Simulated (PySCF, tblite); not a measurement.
# C₆H₉GeNSi: geometry, infrared bands and NMR shifts

Wanted: the infrared bands and NMR shifts of C₆H₉GeNSi (`C#CC[Si@@H]1C[C@@H](C#N)[GeH2]1`), by calculation.

Programs: tblite 0.8.0 and PySCF 2.14.0, with density-fitted response routines of our own. Each step states its level of theory. These are calculated values for one molecule in the gas phase, unless marked as measured. Atoms are numbered from 0 throughout.

**1. Starting geometry**

18 atoms, charge 0, multiplicity 1; geometry from: force field or distance geometry start.

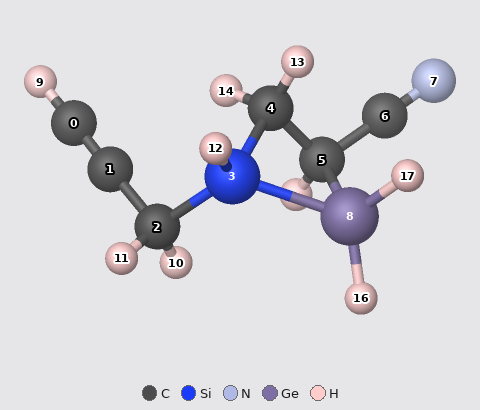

As it starts; carbon dark grey, silicon blue, nitrogen light blue, germanium purple, hydrogen pink, atoms numbered; sticks join atoms by distance.

**2. Geometry optimisation with GFN2-xTB**

What the job is given:

```
{"job": {"kind": "relax", "xc": "GFN2-xTB", "basis": "xTB"}, "charge": 0, "multiplicity": 1}
C     -3.071700     0.944300    -1.035100
C     -2.502900     0.070400    -0.451300
C     -1.762400    -1.011100     0.272300
Si    -0.384100    -0.173700     1.195000
C      0.470400     0.980700     0.003200
C      1.379800    -0.039900    -0.679300
C      2.604400     0.661400    -1.116400
N      3.562700     1.220600    -1.453300
Ge     1.713400    -1.063800     0.945000
H     -3.596500     1.728100    -1.546400
H     -1.422600    -1.713300    -0.499100
H     -2.492100    -1.525500     0.913100
H     -0.727300     0.396000     2.504800
H      0.992100     1.806000     0.514900
H     -0.271500     1.339500    -0.773100
H      0.902700    -0.666200    -1.425200
H      1.824600    -2.572800     0.789400
H      2.772300    -0.374500     1.829800
```

The run is started by

```
$ OMP_NUM_THREADS=1 python probes_run.py task.json out
```

This one command runs all jobs of the session in turn.

The log of the run:

```text
step      E/eV     max force
  0    -648.57361    3.077
  1    -648.85143    3.306
  2    -648.81548    4.573
  3    -649.04173    0.647
  4    -649.08005    1.340
  5    -649.14961    1.515
  6    -649.18316    0.526
  7    -649.21982    0.707
  8    -649.24567    0.884
  9    -649.27970    0.758
 10    -649.30100    0.332
 11    -649.31226    0.192
 12    -649.31658    0.244
 13    -649.32103    0.178
 14    -649.32506    0.148
 15    -649.32828    0.137
 16    -649.33062    0.178
 17    -649.33287    0.148
 18    -649.33585    0.170
 19    -649.33958    0.187
 20    -649.34311    0.137
 21    -649.34575    0.133
 22    -649.34776    0.136
 23    -649.34961    0.121
 24    -649.35154    0.116
 25    -649.35320    0.090
 26    -649.35445    0.071
 27    -649.35559    0.103
 28    -649.35703    0.135
 29    -649.35887    0.142
 30    -649.36074    0.127
 31    -649.36218    0.084
 32    -649.36345    0.097
 33    -649.36516    0.137
 34    -649.36757    0.196
 35    -649.37030    0.191
 36    -649.37250    0.141
 37    -649.37402    0.101
 38    -649.37535    0.109
 39    -649.37696    0.160
 40    -649.37857    0.138
 41    -649.37972    0.073
 42    -649.38048    0.061
 43    -649.38133    0.086
 44    -649.38261    0.134
 45    -649.38436    0.136
 46    -649.38628    0.101
 47    -649.38799    0.091
 48    -649.38942    0.096
 49    -649.39070    0.113
 50    -649.39187    0.080
 51    -649.39280    0.075
 52    -649.39361    0.075
 53    -649.39447    0.082
 54    -649.39531    0.077
 55    -649.39597    0.059
 56    -649.39646    0.052
 57    -649.39687    0.059
 58    -649.39726    0.052
 59    -649.39767    0.068
 60    -649.39813    0.061
 61    -649.39854    0.051
 62    -649.39894    0.049
 63    -649.39929    0.048
 64    -649.39962    0.056
 65    -649.39999    0.056
 66    -649.40043    0.061
 67    -649.40087    0.069
 68    -649.40120    0.049
 69    -649.40144    0.060
 70    -649.40166    0.036
 71    -649.40198    0.057
 72    -649.40238    0.069
 73    -649.40283    0.064
 74    -649.40324    0.070
 75    -649.40358    0.052
 76    -649.40394    0.052
 77    -649.40431    0.049
 78    -649.40467    0.044
 79    -649.40498    0.062
 80    -649.40527    0.038
 81    -649.40558    0.050
 82    -649.40591    0.048
 83    -649.40617    0.036
 84    -649.40631    0.050
 85    -649.40638    0.019
 86    -649.40647    0.026
 87    -649.40659    0.031
 88    -649.40670    0.029
 89    -649.40680    0.029
 90    -649.40689    0.029
 91    -649.40702    0.035
 92    -649.40725    0.051
 93    -649.40767    0.063
 94    -649.40822    0.063
 95    -649.40872    0.043
 96    -649.40902    0.037
 97    -649.40919    0.027
 98    -649.40932    0.031
 99    -649.40945    0.032
100    -649.40959    0.043
101    -649.40968    0.045
102    -649.40976    0.027
103    -649.40983    0.017
104    -649.40991    0.044
105    -649.41001    0.053
106    -649.41015    0.113
107    -649.41034    0.062
108    -649.41064    0.039
109    -649.41096    0.090
110    -649.41114    0.136
111    -649.41150    0.087
112    -649.41223    0.112
113    -649.41266    0.115
114    -649.41319    0.066
115    -649.41359    0.057
116    -649.41393    0.068
117    -649.41433    0.126
118    -649.41477    0.064
119    -649.41523    0.051
120    -649.41544    0.065
121    -649.41563    0.045
122    -649.41574    0.027
123    -649.41591    0.040
124    -649.41615    0.059
125    -649.41645    0.072
126    -649.41674    0.048
127    -649.41695    0.063
128    -649.41719    0.052
129    -649.41737    0.068
130    -649.41759    0.058
131    -649.41774    0.072
132    -649.41788    0.038
133    -649.41802    0.076
134    -649.41819    0.072
135    -649.41839    0.031
136    -649.41864    0.031
137    -649.41890    0.033
138    -649.41905    0.120
139    -649.41902    0.175
140    -649.41938    0.026
141    -649.41948    0.036
142    -649.41958    0.057
143    -649.41962    0.020
144    -649.41967    0.020
145    -649.41976    0.035
146    -649.41984    0.031
147    -649.41995    0.039
148    -649.42008    0.060
149    -649.42030    0.098
150    -649.42046    0.036
151    -649.42052    0.087
152    -649.42064    0.058
153    -649.42071    0.035
154    -649.42089    0.049
155    -649.42104    0.076
156    -649.42122    0.043
157    -649.42144    0.040
158    -649.42160    0.054
159    -649.42178    0.108
160    -649.42160    0.179
161    -649.42235    0.064
162    -649.42270    0.076
163    -649.41919    0.620
164    -649.42355    0.089
165    -649.42395    0.098
166    -649.41862    0.633
167    -649.42448    0.059
168    -649.42483    0.058
169    -649.42202    0.514
170    -649.42535    0.031
171    -649.42564    0.035
172    -649.42575    0.216
173    -649.42617    0.057
174    -649.42633    0.055
175    -649.42678    0.111
176    -649.42689    0.029
177    -649.42694    0.028
178    -649.42700    0.039
179    -649.42714    0.050
180    -649.42727    0.055
181    -649.42749    0.041
182    -649.42772    0.037
183    -649.42808    0.047
184    -649.42840    0.035
185    -649.42864    0.053
186    -649.42870    0.112
187    -649.42899    0.046
188    -649.42915    0.058
189    -649.42936    0.031
190    -649.42954    0.037
191    -649.42969    0.040
192    -649.42977    0.038
193    -649.42981    0.028
194    -649.42989    0.057
195    -649.42997    0.054
196    -649.43007    0.017
197    -649.43014    0.016
198    -649.43020    0.017
199    -649.43031    0.023
200    -649.43040    0.029
201    -649.43050    0.032
202    -649.43062    0.032
203    -649.43076    0.031
204    -649.43091    0.028
205    -649.43104    0.030
206    -649.43118    0.028
207    -649.43137    0.028
208    -649.43165    0.035
209    -649.43201    0.046
210    -649.43243    0.048
211    -649.43290    0.050
212    -649.43349    0.048
213    -649.43424    0.060
214    -649.43499    0.136
215    -649.43515    0.137
216    -649.43602    0.138
217    -649.43637    0.067
218    -649.43678    0.045
219    -649.43718    0.101
220    -649.43745    0.097
221    -649.43774    0.077
222    -649.43794    0.034
223    -649.43814    0.032
224    -649.43836    0.044
225    -649.43855    0.037
226    -649.43869    0.043
227    -649.43881    0.027
228    -649.43890    0.020
229    -649.43898    0.023
230    -649.43903    0.019
231    -649.43908    0.016
232    -649.43911    0.011
233    -649.43912    0.010
234    -649.43913    0.008
```

Step by step: (not every step is listed) (the energy doesn't fall at every step)

| step | energy from step 0 (eV) | largest force (eV/Å) |
| --- | --- | --- |
| 0 | 0.0000 | 3.0767 |
| 1 | -0.2778 | 3.3064 |
| 2 | -0.2419 | 4.5726 |
| 3 | -0.4681 | 0.6469 |
| 4 | -0.5064 | 1.3404 |
| 5 | -0.5760 | 1.5150 |
| 6 | -0.6096 | 0.5261 |
| 7 | -0.6462 | 0.7069 |
| 8 | -0.6721 | 0.8840 |
| 30 | -0.7871 | 0.1268 |
| 52 | -0.8200 | 0.0751 |
| 74 | -0.8296 | 0.0699 |
| 96 | -0.8354 | 0.0369 |
| 118 | -0.8412 | 0.0637 |
| 140 | -0.8458 | 0.0262 |
| 162 | -0.8491 | 0.0763 |
| 184 | -0.8548 | 0.0349 |
| 206 | -0.8576 | 0.0281 |
| 228 | -0.8653 | 0.0205 |
| 229 | -0.8654 | 0.0229 |
| 230 | -0.8654 | 0.0189 |
| 231 | -0.8655 | 0.0163 |
| 232 | -0.8655 | 0.0114 |
| 233 | -0.8655 | 0.0100 |
| 234 | -0.8655 | 0.0081 |

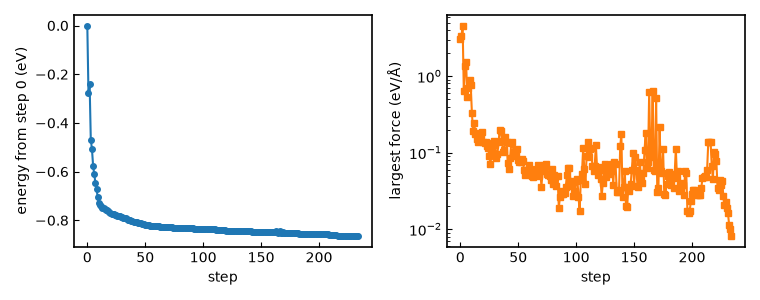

Energy and largest force along the relaxation.

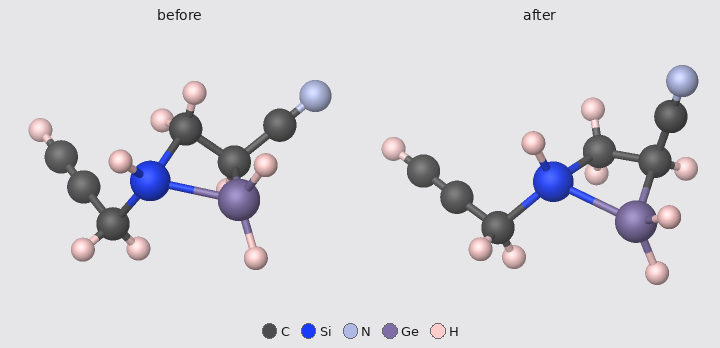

Before and after, at one scale.

Distances of close pairs at the start and the end, largest changes first:

| bond | before (Å) | after (Å) | change (Å) |
| --- | --- | --- | --- |
| C5–Ge8 | 1.949 | 2.042 | +0.093 |
| Si3–Ge8 | 2.292 | 2.383 | +0.091 |
| C1–C2 | 1.497 | 1.440 | -0.057 |
| C2–Si3 | 1.858 | 1.913 | +0.055 |
| C5–C6 | 1.477 | 1.424 | -0.054 |
| Si3–C4 | 1.866 | 1.917 | +0.050 |
| C4–H14 | 1.132 | 1.092 | -0.040 |
| Ge8–H17 | 1.542 | 1.516 | -0.026 |

The end geometry stands in the next job.

**3. Vibrational analysis with GFN2-xTB**

What the job is given:

```
{"job": {"kind": "ir", "xc": "GFN2-xTB", "basis": "xTB"}, "charge": 0, "multiplicity": 1}
C     -3.810164     0.973505    -0.341582
C     -3.006733     0.151299    -0.008137
C     -2.012501    -0.812709     0.387024
Si    -0.321888     0.036626     0.666985
C      0.610923     0.618909    -0.902692
C      2.042938     0.094822    -0.621666
C      2.817556     1.092451     0.035170
N      3.415369     1.887411     0.605874
Ge     1.610447    -1.355116     0.749421
H     -4.532750     1.676794    -0.629351
H     -1.933418    -1.584393    -0.382108
H     -2.331609    -1.296701     1.311470
H     -0.381867     1.040360     1.734418
H      0.597927     1.692187    -1.092890
H      0.216137     0.133284    -1.797329
H      2.570349    -0.202599    -1.529990
H      1.719858    -2.692777     0.026055
H      2.720665    -1.447034     1.777673
```

The log of the run:

```text
mode    cm-1     km/mol
  1      28.9      2.07
  2      37.3      2.64
  3      60.5      3.28
  4     115.1      3.41
  5     125.5      3.21
  6     144.4      3.70
  7     208.3      5.98
  8     269.9      7.79
  9     289.7      0.48
 10     302.7     15.35
 11     318.1      1.95
 12     390.5      2.73
 13     408.4     11.54
 14     482.7    246.77
 15     521.9      3.66
 16     555.7     30.37
 17     570.7    111.56
 18     599.8     25.81
 19     635.4     71.25
 20     638.2     65.28
 21     649.6    206.59
 22     690.7     43.35
 23     720.6     14.46
 24     763.4     48.84
 25     784.6    143.78
 26     846.5    301.58
 27     933.6      5.43
 28    1010.4     32.39
 29    1018.8     27.27
 30    1043.8      2.83
 31    1105.4      3.21
 32    1121.4      9.44
 33    1193.2     40.29
 34    1201.0     10.43
 35    1251.0     11.20
 36    1421.2      3.22
 37    1462.1      4.65
 38    1800.8    423.68
 39    1906.3    576.41
 40    2219.5    291.05
 41    2290.9     37.23
 42    2377.4    329.18
 43    2943.5     22.93
 44    2951.5     15.94
 45    2964.4     38.83
 46    2968.8     18.88
 47    2988.6     16.84
 48    3400.5      6.68
```

The strongest bands and the atoms that carry them (share of the mass-weighted mode):

| cm⁻¹ | km/mol | atoms |
| --- | --- | --- |
| 483 | 246.8 | H12 44 %, H16 27 %, H17 12 % |
| 650 | 206.6 | H9 49 %, C5 17 % |
| 785 | 143.8 | Si3 30 %, C2 17 %, C4 15 %, H11 14 % |
| 846 | 301.6 | H16 48 %, H17 45 % |
| 1801 | 423.7 | H16 75 %, H17 23 % |
| 1906 | 576.4 | H17 75 %, H16 23 % |
| 2220 | 291.1 | H12 97 % |
| 2377 | 329.2 | C6 60 %, N7 39 % |

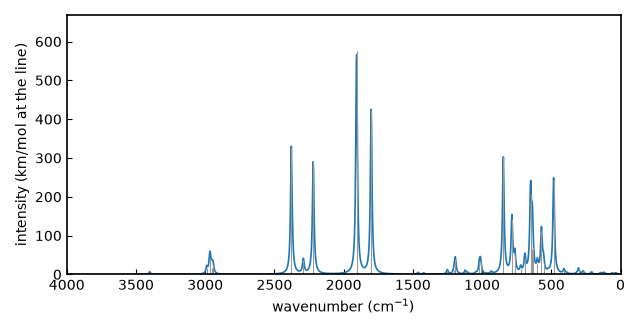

The infrared spectrum from these modes, unscaled. Lines are broadened to a width of 14 cm⁻¹ (Lorentzian).

**4. NMR shieldings: PBE0/pcSseg-1**

The job, as its differences from that of step 3:

```diff
@@ -1,2 +1,2 @@
-{"job": {"kind": "ir", "xc": "GFN2-xTB", "basis": "xTB"}, "charge": 0, "multiplicity": 1}
+{"job": {"kind": "nmr", "xc": "PBE0", "basis": "pcSseg-1"}, "charge": 0, "multiplicity": 1}
 C     -3.810164     0.973505    -0.341582
```

Level: GIAO PBE0/pcSseg-1 NMR shielding, non-relativistic, gas phase.

The log of the run:

```text
coarse grid: 72280 points
cycle   1  E = -2654.0911906809  dE =  4.921e-01  |g| = 9.915e-01  |ddm| = 4.285e+00
cycle   2  E = -2653.9517775589  dE =  1.394e-01  |g| = 1.237e+00  |ddm| = 1.688e+00
cycle   3  E = -2654.1742589913  dE = -2.225e-01  |g| = 4.006e-01  |ddm| = 1.203e+00
cycle   4  E = -2654.2071719005  dE = -3.291e-02  |g| = 9.268e-02  |ddm| = 3.165e-01
cycle   5  E = -2654.2087075291  dE = -1.536e-03  |g| = 1.873e-02  |ddm| = 9.219e-02
cycle   6  E = -2654.2087913455  dE = -8.382e-05  |g| = 5.820e-03  |ddm| = 2.455e-02
cycle   7  E = -2654.2087975297  dE = -6.184e-06  |g| = 3.196e-03  |ddm| = 7.503e-03
cycle   8  E = -2654.2087999236  dE = -2.394e-06  |g| = 8.252e-04  |ddm| = 2.752e-03
final grid: 151552 points
cycle   9  E = -2654.2088000599  dE =  3.615e-07  |g| = 1.563e-03  |ddm| = 3.497e-03
cycle  10  E = -2654.2087980253  dE =  2.035e-06  |g| = 3.277e-03  |ddm| = 3.462e-03
cycle  11  E = -2654.2088006512  dE = -2.626e-06  |g| = 2.669e-04  |ddm| = 2.301e-03
cycle  12  E = -2654.2088006693  dE = -1.813e-08  |g| = 3.115e-05  |ddm| = 2.926e-04
cycle  13  E = -2654.2088006695  dE = -1.683e-10  |g| = 1.613e-05  |ddm| = 3.815e-05
converged SCF energy = -2654.2088006695

GIAO shielding tensors (ppm)
atom      isotropic    diamagn.    paramagn.     s11        s22        s33       span
  0 C      111.179     256.956    -145.776     35.990     42.414    255.134    219.144
  1 C      104.240     260.815    -156.575      4.831     12.209    295.680    290.848
  2 C      179.654     251.830     -72.175    168.210    176.493    194.260     26.050
  3 Si     350.969     878.957    -527.988    299.836    362.236    390.835     90.999
  4 C      164.612     253.130     -88.518    141.973    164.630    187.232     45.259
  5 C      175.979     253.793     -77.814    167.151    174.051    186.735     19.584
  6 C       57.564     260.749    -203.184    -68.606    -53.604    294.903    363.509
  7 N      -33.258     340.292    -373.549   -202.825   -159.283    262.334    465.159
  8 Ge    1500.686    2758.321   -1257.635   1350.866   1478.065   1673.127    322.261
  9 H       30.279      33.936      -3.657     24.833     25.073     40.931     16.098
 10 H       29.456      28.959       0.496     24.225     29.387     34.755     10.530
 11 H       29.749      25.892       3.857     24.127     28.963     36.158     12.031
 12 H       26.104      28.777      -2.672     22.875     25.519     29.919      7.045
 13 H       29.698      31.831      -2.133     24.609     28.273     36.214     11.605
 14 H       29.731      32.744      -3.012     25.626     28.390     35.178      9.552
 15 H       29.276      29.544      -0.268     24.482     26.753     36.593     12.111
 16 H       26.815      29.904      -3.089     21.302     21.965     37.178     15.876
 17 H       26.901      29.430      -2.528     20.317     22.222     38.166     17.849
```

Wall time 2.6 min (1 thread of Intel Xeon at 2.50GHz, shared host); peak memory 0.96 GiB.

The references, computed at this level on geometries of the same kind, shield at (ppm): 1H TMS 31.72, 13C TMS 186.9, 29Si TMS 349.2, 15N NH3 267.7, 73Ge GeMe4 1331. Their shielding less the atom's gives the shift. The references are single molecules in the gas phase, so shifts against H2O, NH3, PH3, H3PO4 or CFCl3 are not on the usual liquid scales and can be off by tens of ppm.

| atoms | environment | σ (ppm) | δ (ppm) |
| --- | --- | --- | --- |
| C6 | nitrile carbon | 57.6 | 129.4 |
| C1 | alkyne carbon | 104.2 | 82.7 |
| C0 | terminal alkyne carbon | 111.2 | 75.7 |
| C4 | sp3 CH2 bonded to Si | 164.6 | 22.3 |
| C5 | sp3 CH bonded to Ge, α to a nitrile | 176.0 | 10.9 |
| C2 | propargylic sp3 CH2 bonded to Si | 179.7 | 7.3 |
| H12 | hydrogen on a silicon bonded to 2 C, Ge, in a 4-membered ring | 26.10 | 5.61 |
| H16 | hydrogen on a germanium bonded to C, Si, in a 4-membered ring | 26.82 | 4.90 |
| H17 | hydrogen on a germanium bonded to C, Si, in a 4-membered ring | 26.90 | 4.82 |
| H15 | hydrogen on an sp3 CH bonded to Ge, α to a nitrile | 29.28 | 2.44 |
| H10 | hydrogen on a propargylic sp3 CH2 bonded to Si | 29.46 | 2.26 |
| H13 | hydrogen on an sp3 CH2 bonded to Si | 29.70 | 2.02 |
| H14 | hydrogen on an sp3 CH2 bonded to Si | 29.73 | 1.99 |
| H11 | hydrogen on a propargylic sp3 CH2 bonded to Si | 29.75 | 1.97 |
| H9 | hydrogen on a terminal alkyne carbon | 30.28 | 1.44 |
| Si3 | silicon bonded to 2 C, Ge, H, in a 4-membered ring | 351.0 | -1.8 |
| N7 | nitrile nitrogen | -33.3 | 301.0 |
| Ge8 | germanium bonded to C, Si, 2 H, in a 4-membered ring | 1501 | -170 |

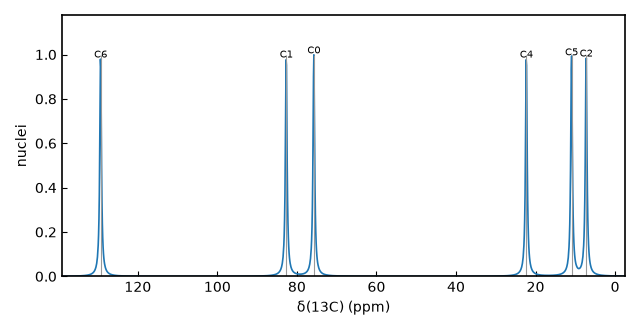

13C lines at the computed shifts, without couplings. Lines are broadened to a width of 0.49 ppm (Lorentzian).

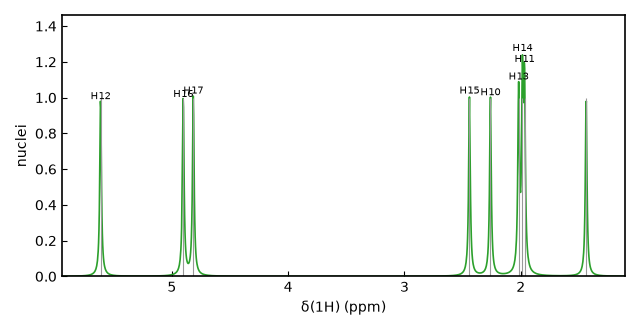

1H lines at the computed shifts, without couplings. Lines are broadened to a width of 0.02 ppm (Lorentzian).

Charges from the same density, by scheme (e):

| atoms | Mulliken | IAO | Hirshfeld | ESP fit |
| --- | --- | --- | --- | --- |
| C0 | -0.37 | -0.26 | -0.12 | -0.57 |
| C1 | 0.13 | -0.03 | -0.05 | 0.23 |
| C2 | -0.44 | -0.54 | -0.14 | -0.59 |
| Si3 | 0.76 | 0.69 | 0.32 | 0.52 |
| C4 | -0.42 | -0.52 | -0.15 | -0.37 |
| C5 | -0.52 | -0.37 | -0.09 | -0.10 |
| C6 | 0.14 | 0.13 | 0.07 | 0.34 |
| N7 | -0.26 | -0.28 | -0.25 | -0.49 |
| Ge8 | 0.03 | 0.31 | 0.24 | -0.04 |

Hirshfeld charges:

C0 -0.12; C1 -0.05; C2 -0.14; Si3 0.32; C4 -0.15; C5 -0.09; C6 0.07; N7 -0.25; Ge8 0.24; H9 0.09; H10 0.06; H11 0.06; H12 -0.06; H13 0.05; H14 0.05; H15 0.06; H16 -0.07; H17 -0.06

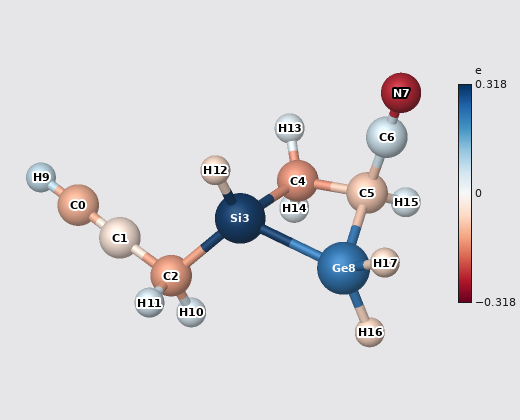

Hirshfeld charges, as colours on the atoms.

Mayer bond orders: C0–C1 2.54, C1–C2 1.09, C2–Si3 0.88, Si3–C4 0.91, C4–C5 0.95, C5–C6 0.97, C6–N7 3.04, C5–Ge8 0.81, Ge8–Si3 0.87.

Ring of atoms Si3, C4, C5, Ge8: NICS(0) -0.2, NICS(1) -1.0, NICS(1)zz 5.4 ppm (means of both faces).

**5. What came out**

| quantity | value |
| --- | --- |
| strongest single infrared mode (GFN2-xTB) | 1906 cm⁻¹, 576 km/mol |
| zero-point energy (GFN2-xTB) | 75.4 kcal/mol |
| 13C shifts against TMS (PBE0/pcSseg-1) | 129.4, 82.7, 75.7, 22.3, 10.9, 7.3 ppm |
| 1H shifts against TMS (PBE0/pcSseg-1) | 5.61, 4.90, 4.82, 2.44, 2.26, 2.02, 1.99, 1.97, 1.44 ppm |
| 29Si shifts against TMS (PBE0/pcSseg-1) | -1.8 ppm |
| 15N shifts against NH3 (PBE0/pcSseg-1) | 301.0 ppm |
| 73Ge shifts against GeMe4 (PBE0/pcSseg-1) | -170 ppm |

In words: The optimisation took 234 steps and gained 0.866 eV; among the close pairs (by a distance rule), C5–Ge8 changed most, from 1.949 to 2.042 Å. No mode is imaginary among the 48: a minimum at this level. The strongest single mode, at 1906 cm⁻¹, moves mainly H17. GFN2-xTB is a fitted tight-binding method: band positions and strengths are rough. Its intensities can rank the bands wrongly. At PBE0/pcSseg-1: Shielding is most anisotropic at N7 (span 465 ppm, paramagnetic term -374 ppm). Spin-orbit coupling is left out, which matters for shieldings and couplings at and beside the heavy atoms.
